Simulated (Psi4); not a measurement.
**Run report: CH$_{4}$FSi (charge −1), energy and gradient calculation**

CH$_{4}$FSi, charge −1, SMILES C[SiH-]F, computed with PKZB/6-311G**, RKS (Psi4 1.11).

The geometry comes from this level: GFN2-xTB.

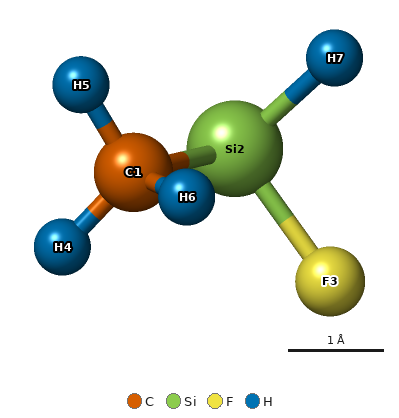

Figure 1. The structure as given in the input (ball-and-stick view, seen at a tilt; atoms are numbered from 1 in the order of the input). Bond lengths as drawn: C–H 1.09 to 1.10 Å, C–Si 1.92 Å, F–Si 1.73 Å and H–Si 1.52 Å.

**Summary**

| quantity | value |
| --- | --- |
| outcome | converged |
| total energy | −429.299345 hartree |
| basis functions | 86 |
| largest force | 1.346 eV/Å |
| HOMO | 1.82 eV |
| LUMO | 5.47 eV |
| hardware | 1 thread of Intel Xeon @ 2.50GHz (Skylake/Cascade Lake), 16 GiB of memory available, shared host |
| wall time | 23 s |
| peak memory | 1 GiB |

The record of the run, not the program, notes: unbound anion.

**Input (ch4fsi.dat)**
```
memory 1600 mb

molecule mol {
  -1 1
  C     -0.619000     0.374770    -0.292140
  Si     0.995600    -0.664820    -0.301260
  F      0.619160    -1.743790     0.991740
  H     -1.448800    -0.178770    -0.743640
  H     -0.473380     1.273380    -0.902000
  H     -0.956350     0.705050     0.699130
  H      1.882770     0.234180     0.548170
  units angstrom
}

set scf_type pk

result, w = gradient("pkzb/6-311G**", return_wfn=True)
```

Command:
```bash
psi4 -n 1 ch4fsi.dat ch4fsi.out
```

**Log**
```
Psi4 1.11 release

gradient() will perform analytic gradient computation.

   => Loading Basis Set <=

    Name: 6-311G**
    Role: ORBITAL
    Keyword: BASIS

         ---------------------------------------------------------
                                   SCF
                              RKS Reference
                        1 Threads,   1525 MiB Core
         ---------------------------------------------------------

  ==> Geometry <==

    Molecular point group: c1
    Full point group: C1

    Geometry (in Angstrom), charge = -1, multiplicity = 1:

       Center              X                  Y                   Z               Mass
    ------------   -----------------  -----------------  -----------------  -----------------
         C           -1.113953111950     1.091866772370    -0.395399140496    12.000000000000
         SI           0.500646888050     0.052276772370    -0.404519140496    27.976926534650
         F            0.124206888050    -1.026693227630     0.888480859504    18.998403162730
         H           -1.943753111950     0.538326772370    -0.846899140496     1.007825032230
         H           -0.968333111950     1.990476772370    -1.005259140496     1.007825032230
         H           -1.451303111950     1.422146772370     0.595870859504     1.007825032230
         H            1.387816888050     0.951276772370     0.444910859504     1.007825032230

  Running in c1 symmetry.

  Rotational constants: A =      0.60023  B =      0.23415  C =      0.18179 [cm^-1]
  Rotational constants: A =  17994.33874  B =   7019.56252  C =   5449.85077 [MHz]
  Nuclear repulsion =  103.448327172703571

  Charge       = -1
  Multiplicity = 1
  Electrons    = 34
  Nalpha       = 17
  Nbeta        = 17

  ==> Algorithm <==

  SCF Algorithm Type is PK.
  DIIS enabled.
  MOM disabled.
  Fractional occupation disabled.
  Guess Type is SAD.
  Energy threshold   = 1.00e-08
  Density threshold  = 1.00e-08
  Integral threshold = 1.00e-12

  ==> Primary Basis <==

  Basis Set: 6-311G**
    Blend: 6-311G**
    Number of shells: 44
    Number of basis functions: 86
    Number of Cartesian functions: 89
    Spherical Harmonics?: true
    Max angular momentum: 2

  ==> DFT Potential <==

   => LibXC <=

    Version 7.1.2

   => Composite Functional: PKZB <=

    PKZB Meta-GGA XC Functional

    Deriv               =              1
    GGA                 =           TRUE
    Meta                =           TRUE

    Exchange Hybrid     =          FALSE
    MP2 Hybrid          =          FALSE

   => Exchange Functionals <=

    1.0000   XC_MGGA_X_PKZB

   => Correlation Functionals <=

    1.0000   XC_MGGA_C_PKZB

   => LibXC Density Thresholds  <==

    XC_MGGA_C_PKZB:  1.00E-13
    XC_MGGA_X_PKZB:  1.00E-15

   => Molecular Quadrature <=

    Radial Scheme          =       TREUTLER
    Pruning Scheme         =           NONE
    Nuclear Scheme         =       TREUTLER

    Blocking Scheme        =         OCTREE
    BS radius alpha        =              1
    Pruning alpha          =              1
    Radial Points          =             75
    Spherical Points       =            302
    Total Points           =         152447
    Total Blocks           =           1187
    Max Points             =            255
    Max Functions          =             86
    Weights Tolerance      =       1.00E-15

  ==> Integral Setup <==

  Using in-core PK algorithm.
   Calculation information:
      Number of atoms:                   7
      Number of AO shells:              44
      Number of primitives:             81
      Number of atomic orbitals:        89
      Number of basis functions:        86

      Integral cutoff                 1.00e-12
      Number of threads:                 1

  Performing in-core PK
  Using 13998822 doubles for integral storage.
  We computed 435037 shell quartets total.
  Whereas there are 490545 unique shell quartets.

  ==> DiskJK: Disk-Based J/K Matrices <==

    J tasked:                  Yes
    K tasked:                   No
    wK tasked:                  No
    Memory [MiB]:              421
    Schwarz Cutoff:          1E-12

  Cached 100.0% of DFT collocation blocks in 0.706 [GiB].

  Minimum eigenvalue in the overlap matrix is 8.0783580164E-03.
  Reciprocal condition number of the overlap matrix is 1.3435173745E-03.
    Using symmetric orthogonalization.

  ==> Pre-Iterations <==

  SCF Guess: Superposition of Atomic Densities via on-the-fly atomic UHF (no occupation information).

   -------------------------
    Irrep   Nso     Nmo
   -------------------------
     A         86      86
   -------------------------
    Total      86      86
   -------------------------

  ==> Iterations <==

                        Total Energy        Delta E     RMS |[F,P]|

   @RKS iter SAD:  -428.64430431518485   -4.28644e+02   0.00000e+00
   @RKS iter   1:  -428.89406422458006   -2.49760e-01   1.05439e-02 DIIS/ADIIS
   @RKS iter   2:  -428.28185909528526    6.12205e-01   1.47969e-02 DIIS/ADIIS
   @RKS iter   3:  -429.29024932432878   -1.00839e+00   1.39319e-03 DIIS/ADIIS
   @RKS iter   4:  -429.29680954761130   -6.56022e-03   7.44066e-04 DIIS/ADIIS
   @RKS iter   5:  -429.29904249804059   -2.23295e-03   3.12359e-04 DIIS/ADIIS
   @RKS iter   6:  -429.29930543090870   -2.62933e-04   1.04660e-04 DIIS/ADIIS
   @RKS iter   7:  -429.29934341582629   -3.79849e-05   1.68137e-05 DIIS
   @RKS iter   8:  -429.29934473315853   -1.31733e-06   3.20957e-06 DIIS
   @RKS iter   9:  -429.29934478986581   -5.67073e-08   5.64966e-07 DIIS
   @RKS iter  10:  -429.29934479143822   -1.57240e-09   2.28701e-07 DIIS
   @RKS iter  11:  -429.29934479172618   -2.87969e-10   2.77813e-08 DIIS
   @RKS iter  12:  -429.29934479172874   -2.55795e-12   1.01929e-08 DIIS
   @RKS iter  13:  -429.29934479172948   -7.38964e-13   1.03810e-09 DIIS
  Energy and wave function converged.

  ==> Post-Iterations <==

   Electrons on quadrature grid:
      Ntotal   =   34.0000303328 ; deviation = 3.033e-05

    Orbital Energies [Eh]
    ---------------------

    Doubly Occupied:

       1A    -65.145842     2A    -23.967315     3A     -9.684353
       4A     -4.829965     5A     -3.215385     6A     -3.211734
       7A     -3.207819     8A     -0.809685     9A     -0.439365
      10A     -0.218666    11A     -0.171099    12A     -0.166029
      13A     -0.118513    14A     -0.108256    15A     -0.088522
      16A     -0.039354    17A      0.066996

    Virtual:

      18A      0.201062    19A      0.207977    20A      0.254163
      21A      0.263843    22A      0.269959    23A      0.290576
      24A      0.354445    25A      0.409101    26A      0.429101
      27A      0.446388    28A      0.478088    29A      0.544333
      30A      0.575081    31A      0.654345    32A      0.734316
      33A      0.737533    34A      0.750623    35A      0.795745
      36A      0.834302    37A      0.855663    38A      0.950920
      39A      1.013084    40A      1.037997    41A      1.206352
      42A      1.221481    43A      1.271593    44A      1.279333
      45A      1.297612    46A      1.387533    47A      1.411610
      48A      1.443982    49A      1.610212    50A      1.615222
      51A      1.650075    52A      1.693259    53A      1.745326
      54A      1.792345    55A      1.871243    56A      1.881783
      57A      1.998602    58A      2.172800    59A      2.200855
      60A      2.328501    61A      2.332327    62A      2.486547
      63A      2.586914    64A      2.591101    65A      2.657946
      66A      2.690887    67A      2.765607    68A      2.932226
      69A      3.301822    70A      3.902778    71A      3.906200
      72A      3.964768    73A      3.971760    74A      4.001174
      75A      4.010280    76A      4.190004    77A      5.688186
      78A      6.272919    79A      6.297193    80A      6.350379
      81A     11.415054    82A     11.442333    83A     11.481089
      84A     23.988227    85A     66.775608    86A    140.799286

    Final Occupation by Irrep:
              A
    DOCC [    17 ]
    NA   [    17 ]
    NB   [    17 ]

  @RKS Final Energy:  -429.29934479172948

   => Energetics <=

    Nuclear Repulsion Energy =            103.4483271727035714
    One-Electron Energy =                -807.9907713636434892
    Two-Electron Energy =                 313.1474879804254101
    DFT Exchange-Correlation Energy =     -37.9043885812149597
    Empirical Dispersion Energy =           0.0000000000000000
    VV10 Nonlocal Energy =                  0.0000000000000000
    Total Energy =                       -429.2993447917294816

Computation Completed

Properties will be evaluated at   0.000000,   0.000000,   0.000000 [a0]

Properties computed using the SCF density matrix

 Multipole Moments:

 ------------------------------------------------------------------------------------
     Multipole            Electronic (a.u.)      Nuclear  (a.u.)        Total (a.u.)
 ------------------------------------------------------------------------------------

 L = 1.  Multiply by 2.5417464519 to convert [e a0] to [Debye]
 Dipole X            :          2.0871355           -2.8957647           -0.8086292
 Dipole Y            :         -5.3009641            5.5653634            0.2643993
 Dipole Z            :          1.9836261           -1.6076120            0.3760141
 Magnitude           :                                                    0.9301477

 ------------------------------------------------------------------------------------

	total time  =         17 seconds =       0.28 minutes

         ------------------------------------------------------------
                                   SCF GRAD
         ------------------------------------------------------------

  ==> Geometry <==

    Molecular point group: c1
    Full point group: C1

    Geometry (in Angstrom), charge = -1, multiplicity = 1:

       Center              X                  Y                   Z               Mass
    ------------   -----------------  -----------------  -----------------  -----------------
         C           -1.113953111950     1.091866772370    -0.395399140496    12.000000000000
         SI           0.500646888050     0.052276772370    -0.404519140496    27.976926534650
         F            0.124206888050    -1.026693227630     0.888480859504    18.998403162730
         H           -1.943753111950     0.538326772370    -0.846899140496     1.007825032230
         H           -0.968333111950     1.990476772370    -1.005259140496     1.007825032230
         H           -1.451303111950     1.422146772370     0.595870859504     1.007825032230
         H            1.387816888050     0.951276772370     0.444910859504     1.007825032230

  Nuclear repulsion =  103.448327172703571

  ==> Basis Set <==

  Basis Set: 6-311G**
    Blend: 6-311G**
    Number of shells: 44
    Number of basis functions: 86
    Number of Cartesian functions: 89
    Spherical Harmonics?: true
    Max angular momentum: 2

  ==> DirectJKGrad: Integral-Direct SCF Gradients <==

    Gradient:                    1
    J tasked:                  Yes
    K tasked:                   No
    wK tasked:                  No
    Integrals threads:           1
    Schwarz Cutoff:          1E-12

  ==> DFT Potential <==

   => LibXC <=

    Version 7.1.2

   => Composite Functional: PKZB <=

    PKZB Meta-GGA XC Functional

    Deriv               =              1
    GGA                 =           TRUE
    Meta                =           TRUE

    Exchange Hybrid     =          FALSE
    MP2 Hybrid          =          FALSE

   => Exchange Functionals <=

    1.0000   XC_MGGA_X_PKZB

   => Correlation Functionals <=

    1.0000   XC_MGGA_C_PKZB

   => LibXC Density Thresholds  <==

    XC_MGGA_C_PKZB:  1.00E-13
    XC_MGGA_X_PKZB:  1.00E-15

   => Molecular Quadrature <=

    Radial Scheme          =       TREUTLER
    Pruning Scheme         =           NONE
    Nuclear Scheme         =       TREUTLER

    Blocking Scheme        =         OCTREE
    BS radius alpha        =              1
    Pruning alpha          =              1
    Radial Points          =             75
    Spherical Points       =            302
    Total Points           =         152447
    Total Blocks           =           1187
    Max Points             =            255
    Max Functions          =             86
    Weights Tolerance      =       1.00E-15

  -Total Gradient:
     Atom            X                  Y                   Z
    ------   -----------------  -----------------  -----------------
       1        0.002739063111    -0.005325337942    -0.004246932531
       2       -0.009159670497     0.020659215157     0.013219263522
       3        0.004344716572     0.006014568112    -0.003772951212
       4        0.006501428288     0.005639917773     0.004507648505
       5       -0.001059027954    -0.009093850371     0.006519041453
       6        0.002860239520    -0.002412702816    -0.009837673686
       7       -0.006572094730    -0.015540066140    -0.006416962377

	total time  =          4 seconds =       0.07 minutes

    Psi4 run time: 0:00:21.33
```

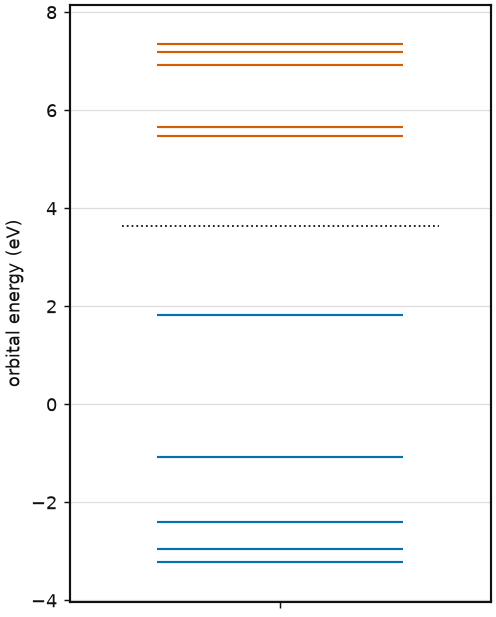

Figure 2. Orbital energies near the frontier; the dotted line parts filled from empty levels, and levels within 0.02 eV of each other stand side by side. Highest filled 1.82 eV, lowest empty 5.47 eV, 3.65 eV apart.
